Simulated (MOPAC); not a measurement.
**CH4ClFN2Si (SMILES [H]/N=C(\F)[SiH](N)Cl) at PM3(5 orbitals) (COSMO dmso, active occupied 2, ci CISDT, root 1)**

Aim: the energy change on altering one bond length of CH4ClFN2Si at PM3(5 orbitals) (COSMO dmso, active occupied 2, ci CISDT, root 1), from 2 runs. 

The calculation is run with MOPAC 23.2.5.

2 further runs of the same task are left out: 2 set aside as unsound or not needed.

### 1 Starting point

CH4ClFN2Si: 10 atoms, total charge 0, spin state singlet. SMILES: `[H]/N=C(\F)[SiH](N)Cl`. The shape comes from a force field and isn't a relaxed structure. This is one conformer, not always the lowest.

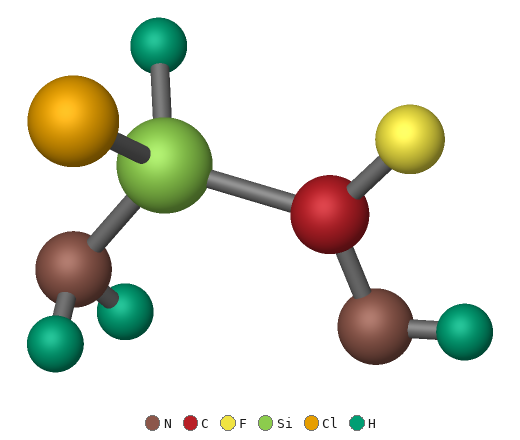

The structure, seen from a chosen angle (nitrogen brown, carbon red, fluorine yellow, silicon green, chlorine amber, hydrogen teal).

### 2 The vertical excitations at PM3(5 orbitals) (COSMO dmso, active occupied 2, ci CISDT, root 1)

mol.sdf

```

     RDKit          3D

 10  9  0  0  0  0  0  0  0  0999 V2000
    1.3783   -1.3654   -0.0468 N   0  0  0  0  0  0  0  0  0  0  0  0
    0.4727   -0.7163   -0.8197 C   0  0  0  0  0  0  0  0  0  0  0  0
    0.4805   -0.9906   -2.1396 F   0  0  0  0  0  0  0  0  0  0  0  0
   -0.7071    0.5229   -0.1411 Si  0  0  1  0  0  4  0  0  0  0  0  0
   -0.5981    0.7869    1.5284 N   0  0  0  0  0  0  0  0  0  0  0  0
   -0.5934    2.3384   -1.0804 Cl  0  0  0  0  0  0  0  0  0  0  0  0
    1.9241   -1.9243   -0.6625 H   0  0  0  0  0  0  0  0  0  0  0  0
   -2.1361    0.0649   -0.3443 H   0  0  0  0  0  0  0  0  0  0  0  0
   -0.4001   -0.0932    2.0162 H   0  0  0  0  0  0  0  0  0  0  0  0
    0.2623    1.3256    1.6928 H   0  0  0  0  0  0  0  0  0  0  0  0
  2  1  2  0
  3  2  1  0
  4  2  1  0
  5  4  1  0
  6  4  1  0
  7  1  1  0
  4  8  1  1
  9  5  1  0
 10  5  1  0
M  END
$$$$
```

job.mop

```
MECI C.I.=(5,2) EPS=46.8 CISDT 1SCF PM3 THREADS=1 AUX(PRECISION=6)


N   1.37830 1 -1.36540 1 -0.04680 1
C   0.47270 1 -0.71630 1 -0.81970 1
F   0.48050 1 -0.99060 1 -2.13960 1
Si -0.70710 1  0.52290 1 -0.14110 1
N  -0.59810 1  0.78690 1  1.52840 1
Cl -0.59340 1  2.33840 1 -1.08040 1
H   1.92410 1 -1.92430 1 -0.66250 1
H  -2.13610 1  0.06490 1 -0.34430 1
H  -0.40010 1 -0.09320 1  2.01620 1
H   0.26230 1  1.32560 1  1.69280 1
```

The run is started by

```
$ obabel mol.sdf -omop -xk "MECI C.I.=(5,2) EPS=46.8 CISDT 1SCF PM3 THREADS=1 AUX(PRECISION=6)" -O job.mop
$ mopac job.mop
```

job.out:

```text
MOPAC v23.2.5
PM3 CALCULATION RESULTS
[...]
           Empirical Formula: C H4 N2 F Si Cl  =    10 atoms
      MOLECULAR POINT GROUP   :   C1
[...]
     SCF FIELD WAS ACHIEVED
[...]
          FINAL HEAT OF FORMATION =        -79.97369 KCAL/MOL =    -334.60991 KJ/MOL
          VAN DER WAALS AREA      =        140.16 SQUARE ANGSTROMS
          DIELECTRIC ENERGY       =         -0.29099 EV
          COSMO AREA              =        140.16 SQUARE ANGSTROMS
          COSMO VOLUME            =        133.56 CUBIC ANGSTROMS
          IONIZATION POTENTIAL    =          9.801520 EV          STATE:   1 SINGLET A
          HOMO LUMO ENERGIES (EV) =         -9.802 -0.587
          NO. OF FILLED LEVELS    =         18
          MOLECULAR WEIGHT        =        126.5929         POINT GROUP:  C1
[...]
                             CARTESIAN COORDINATES
   1    N        1.378300000    -1.365400000    -0.046800000
   2    C        0.472700000    -0.716300000    -0.819700000
   3    F        0.480500000    -0.990600000    -2.139600000
   4   Si       -0.707100000     0.522900000    -0.141100000
   5    N       -0.598100000     0.786900000     1.528400000
   6   Cl       -0.593400000     2.338400000    -1.080400000
   7    H        1.924100000    -1.924300000    -0.662500000
   8    H       -2.136100000     0.064900000    -0.344300000
   9    H       -0.400100000    -0.093200000     2.016200000
  10    H        0.262300000     1.325600000     1.692800000
           Empirical Formula: C H4 N2 F Si Cl  =    10 atoms
[...]
              NET ATOMIC CHARGES AND DIPOLE CONTRIBUTIONS
  ATOM NO.   TYPE          CHARGE      No. of ELECS.   s-Pop       p-Pop
    1          N          -0.188080        5.1881     1.65287     3.53521
    2          C          -0.149316        4.1493     1.33372     2.81560
    3          F          -0.126301        7.1263     1.77722     5.34908
    4         Si           0.881038        3.1190     0.94196     2.17700
    5          N          -0.202066        5.2021     1.49041     3.71165
    6         Cl          -0.341041        7.3410     1.96825     5.37279
    7          H           0.084460        0.9155     0.91554
    8          H          -0.109872        1.1099     1.10987
    9          H           0.084559        0.9154     0.91544
   10          H           0.066619        0.9334     0.93338
 DIPOLE           X         Y         Z       TOTAL
 POINT-CHG.    -1.486    -0.462     2.891     3.283
 HYBRID         1.835    -1.465    -1.765     2.938
 SUM            0.349    -1.927     1.126     2.259
[...]
 * JOB ENDED NORMALLY *
[...]
```

Run time: 0.06 s. Hardware: 1 thread of Arm Neoverse N1, shared host.

The roots found:

```csv
excited state,energy (eV),label
1,4.072,triplet
2,4.233,triplet
3,4.352,singlet
4,4.440,singlet
5,4.511,triplet
6,4.881,singlet
7,5.075,triplet
8,5.380,triplet
9,5.616,singlet
10,5.468,singlet
11,5.723,triplet
12,6.118,singlet
13,8.247,quintet
14,8.523,triplet
15,8.559,quintet
16,8.460,triplet
17,8.694,triplet
18,8.661,singlet
19,8.934,singlet
20,8.984,triplet
```

### 3 The distorted shape at the same level

mol.sdf

```

     RDKit          3D

 10  9  0  0  0  0  0  0  0  0999 V2000
    1.3764   -1.2969    0.2830 N   0  0  0  0  0  0  0  0  0  0  0  0
    0.4708   -0.6478   -0.4899 C   0  0  0  0  0  0  0  0  0  0  0  0
    0.4805   -0.9906   -2.1396 F   0  0  0  0  0  0  0  0  0  0  0  0
   -0.7090    0.5914    0.1887 Si  0  0  1  0  0  4  0  0  0  0  0  0
   -0.6000    0.8554    1.8582 N   0  0  0  0  0  0  0  0  0  0  0  0
   -0.5953    2.4069   -0.7506 Cl  0  0  0  0  0  0  0  0  0  0  0  0
    1.9222   -1.8558   -0.3327 H   0  0  0  0  0  0  0  0  0  0  0  0
   -2.1380    0.1334   -0.0145 H   0  0  0  0  0  0  0  0  0  0  0  0
   -0.4020   -0.0247    2.3460 H   0  0  0  0  0  0  0  0  0  0  0  0
    0.2604    1.3941    2.0226 H   0  0  0  0  0  0  0  0  0  0  0  0
  2  1  2  0
  3  2  1  0
  4  2  1  0
  5  4  1  0
  6  4  1  0
  7  1  1  0
  4  8  1  1
  9  5  1  0
 10  5  1  0
M  END
$$$$
```

mol.mop

```
MECI CISDT EPS=46.8 C.I.=(5,2) 1SCF PM3 AUX(PRECISION=6) T=10M THREADS=1


N   1.37640 1 -1.29690 1  0.28300 1
C   0.47080 1 -0.64780 1 -0.48990 1
F   0.48050 1 -0.99060 1 -2.13960 1
Si -0.70900 1  0.59140 1  0.18870 1
N  -0.60000 1  0.85540 1  1.85820 1
Cl -0.59530 1  2.40690 1 -0.75060 1
H   1.92220 1 -1.85580 1 -0.33270 1
H  -2.13800 1  0.13340 1 -0.01450 1
H  -0.40200 1 -0.02470 1  2.34600 1
H   0.26040 1  1.39410 1  2.02260 1
```

The run is started by

```
$ obabel mol.sdf -omop -xk "MECI CISDT EPS=46.8 C.I.=(5,2) 1SCF PM3 AUX(PRECISION=6) T=10M THREADS=1" -O mol.mop
$ mopac mol.mop
```

mol.out:

```text
MOPAC v23.2.5
PM3 CALCULATION RESULTS
[...]
           Empirical Formula: C H4 N2 F Si Cl  =    10 atoms
      MOLECULAR POINT GROUP   :   C1
[...]
     SCF FIELD WAS ACHIEVED
[...]
          FINAL HEAT OF FORMATION =        -39.82846 KCAL/MOL =    -166.64226 KJ/MOL
          VAN DER WAALS AREA      =        143.33 SQUARE ANGSTROMS
          DIELECTRIC ENERGY       =         -0.39164 EV
          COSMO AREA              =        143.33 SQUARE ANGSTROMS
          COSMO VOLUME            =        136.99 CUBIC ANGSTROMS
          IONIZATION POTENTIAL    =          9.885361 EV          STATE:   1 SINGLET A
          HOMO LUMO ENERGIES (EV) =         -9.885 -0.703
          NO. OF FILLED LEVELS    =         18
          MOLECULAR WEIGHT        =        126.5929         POINT GROUP:  C1
[...]
                             CARTESIAN COORDINATES
   1    N        1.376400000    -1.296900000     0.283000000
   2    C        0.470800000    -0.647800000    -0.489900000
   3    F        0.480500000    -0.990600000    -2.139600000
   4   Si       -0.709000000     0.591400000     0.188700000
   5    N       -0.600000000     0.855400000     1.858200000
   6   Cl       -0.595300000     2.406900000    -0.750600000
   7    H        1.922200000    -1.855800000    -0.332700000
   8    H       -2.138000000     0.133400000    -0.014500000
   9    H       -0.402000000    -0.024700000     2.346000000
  10    H        0.260400000     1.394100000     2.022600000
           Empirical Formula: C H4 N2 F Si Cl  =    10 atoms
[...]
              NET ATOMIC CHARGES AND DIPOLE CONTRIBUTIONS
  ATOM NO.   TYPE          CHARGE      No. of ELECS.   s-Pop       p-Pop
    1          N          -0.125239        5.1252     1.63965     3.48559
    2          C          -0.073353        4.0734     1.40133     2.67202
    3          F          -0.320172        7.3202     1.92301     5.39716
    4         Si           0.903629        3.0964     0.93894     2.15743
    5          N          -0.196131        5.1961     1.49264     3.70349
    6         Cl          -0.340716        7.3407     1.96829     5.37243
    7          H           0.107803        0.8922     0.89220
    8          H          -0.110756        1.1108     1.11076
    9          H           0.086001        0.9140     0.91400
   10          H           0.068933        0.9311     0.93107
 DIPOLE           X         Y         Z       TOTAL
 POINT-CHG.    -1.218    -0.227     5.064     5.213
 HYBRID         1.908    -1.551    -1.836     3.069
 SUM            0.691    -1.778     3.228     3.749
[...]
 * JOB ENDED NORMALLY *
[...]
```

It took 0.06 s on 1 thread of Arm Neoverse N1, shared host.

The roots found:

```csv
excited state,energy (eV),label
1,4.013,triplet
2,4.095,triplet
3,4.309,singlet
4,4.287,singlet
5,4.371,triplet
6,4.670,singlet
7,5.037,triplet
8,5.177,triplet
9,5.349,singlet
10,5.388,singlet
11,5.592,triplet
12,5.899,singlet
13,8.420,quintet
14,8.588,triplet
15,8.794,singlet
16,8.833,triplet
17,9.072,singlet
18,8.636,quintet
19,8.866,triplet
20,8.917,triplet
```

### 4 What came out

Level: PM3(5 orbitals) (COSMO dmso, active occupied 2, ci CISDT, root 1).

```
                                                          quantity           value
                                        first shape: dipole moment          2.26 D
                                          first shape: HOMO energy        -9.80 eV
                                          first shape: LUMO energy        -0.59 eV
                                        first shape: HOMO–LUMO gap         9.21 eV
                                    first shape: heat of formation  -80.0 kcal/mol
    first shape: lowest excitation energy within this active space         4.07 eV
                                    distorted shape: dipole moment          3.75 D
                                      distorted shape: HOMO energy        -9.88 eV
                                      distorted shape: LUMO energy        -0.70 eV
                                    distorted shape: HOMO–LUMO gap         9.18 eV
                                distorted shape: heat of formation  -39.8 kcal/mol
distorted shape: lowest excitation energy within this active space         4.01 eV
 energy change with the C2–F3 bond stretched from 1.348 to 1.685 Å        1.741 eV
```

In words: With the C2–F3 bond stretched from 1.348 to 1.685 Å the energy rises by 1.74 eV (40 kcal/mol). The first shape isn't relaxed at this level, so the change isn't measured from a minimum.
